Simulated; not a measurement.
## Electronic structure of C₂H₅NOS (SMILES NC(S)C=O) in real space

The calculation's input:

```
crystal:
  periodic: [false, false, false]
  atoms:
    - { symbol: "N", position_ang: [-1.2086, -0.0703, 0.3605] }
    - { symbol: C, position_ang: [0.0958, -0.4232, -0.0282] }
    - { symbol: S, position_ang: [1.0789, -0.5195, 1.4474] }
    - { symbol: C, position_ang: [0.7866, 0.604, -0.9912] }
    - { symbol: O, position_ang: [1.70153, 1.34818, -0.53946] }
    - { symbol: H, position_ang: [-1.186, 0.8851, 0.8362] }
    - { symbol: H, position_ang: [-1.7297, 0.2155, -0.5086] }
    - { symbol: H, position_ang: [0.1206, -1.3773, -0.531] }
    - { symbol: H, position_ang: [0.2644, -1.2918, 2.1759] }
    - { symbol: H, position_ang: [0.37911, 0.69809, -1.93319] }
basis:
  gaussian: { orbitals: "6-31G*" }
hamiltonian:
  xc: b3lyp
  dispersion: d4
relax:
  f_tol: 0.015
  max_steps: 40
output:
  orbitals: {}
```

Run with:

```sh
dft run input.yaml --threads 1 --pin off --max-ram 2048MiB --backend cpu --events-out ev --progress --plain --runs-dir out
```

The fields are those of the run's last geometry, not of the input's.

Computed with an electronic-structure code, RKS B3LYP-D4/6-31G*.

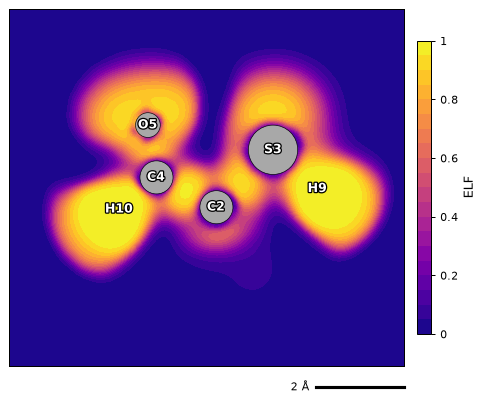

Figure 1. ELF on the plane of atoms C2, C4 and O5. Grey discs cover the atomic cores.

Q: What does the map show?

A: The plane passes through C, S, O and H nuclei.
C–O (1.21 Å): the ELF peaks at about 0.85 between the atoms: a multiple bond.
C–C (1.53 Å): the ELF peaks at about 0.95 between the atoms (localised, covalent bonding).
C–S (1.84 Å): the ELF peaks at about 0.95 between the atoms (a shared electron pair).
C–H (1.12 Å): the ELF climbs to about 1 towards the hydrogen, as it does in any bond to H: an ordinary covalent bond to hydrogen.
S–H (1.35 Å): the ELF climbs to about 1 towards the hydrogen.
The ELF also peaks beside O5 and S3, away from the bonds: lone-pair regions.

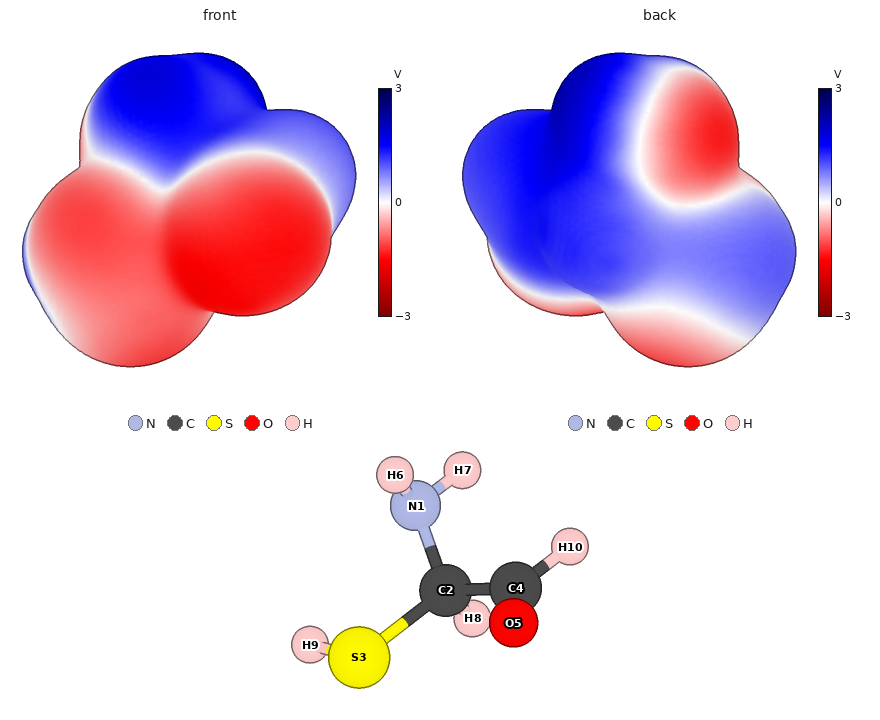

Figure 2. The molecular electrostatic potential painted on the density surface at 0.002 e/bohr³, seen from the front and from behind; the colour scale runs from red (negative) to blue (positive). The bare structure is drawn below in the same view.

Q: Where is the surface potential most negative and most positive?

A: The most negative region (about −1.5 V) lies over O5, the most positive (about +2.1 V) over H7. O5 is a likely acceptor of a hydrogen bond.

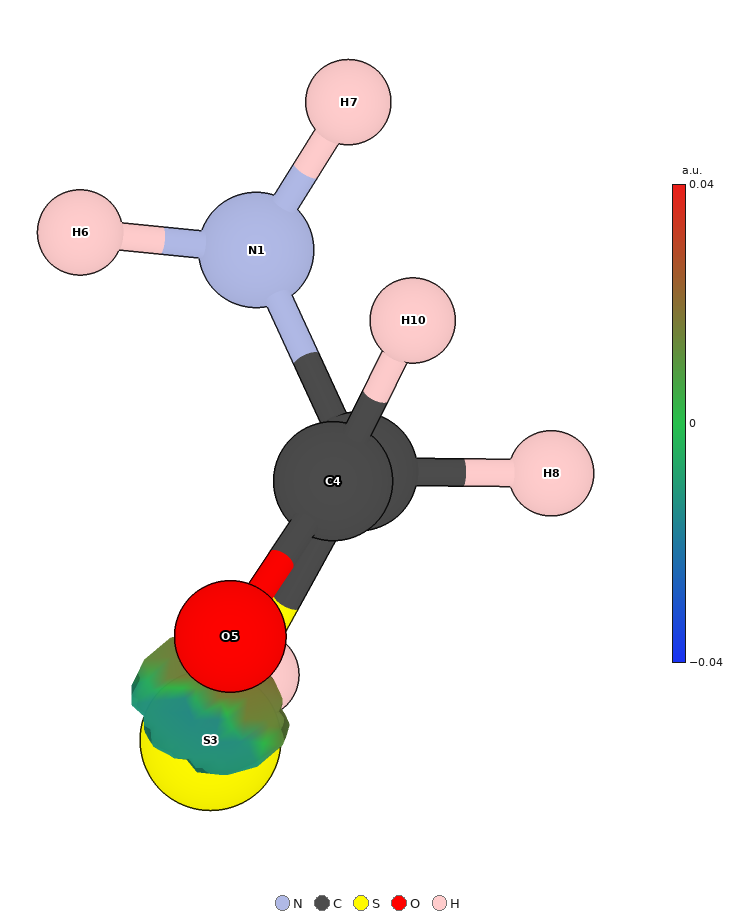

Figure 3. Non-covalent interaction (NCI) plot: the surface where the reduced density gradient is 0.5, for densities under 0.05 a.u., coloured by sign(λ₂)ρ; seen at an oblique angle.

Q: Identify the weak interactions.

A: Between S3 and C2 on one side and O5 and C4 on the other: a weak contact, attractive (blue-green) on one side and crowded (olive to red) on the other.

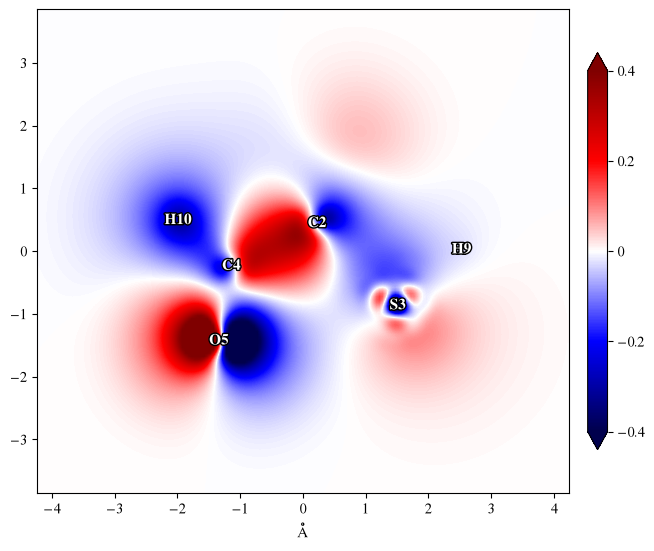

Figure 4. The HOMO−1 on the plane of atoms C2, C4 and H10 (values in Å⁻³ᐟ²; the overall sign is arbitrary).

Q: What is the character of this orbital?

A: It lies mainly on S3 (about 30 %), N1 (about 20 %), O5 (about 20 %), C2 (about 10 %) and C4 (about 5 %); largely a combination of lone pairs on S3, N1 and O5. Its energy is −6.95 eV.

Cost: the B3LYP-D4/6-31G* relaxation behind this (10 atoms in its input) needed 59 s (wall time) on one thread of Arm Neoverse V1, with a peak memory of 0.18 GiB. The host was shared, and the program was a development build.
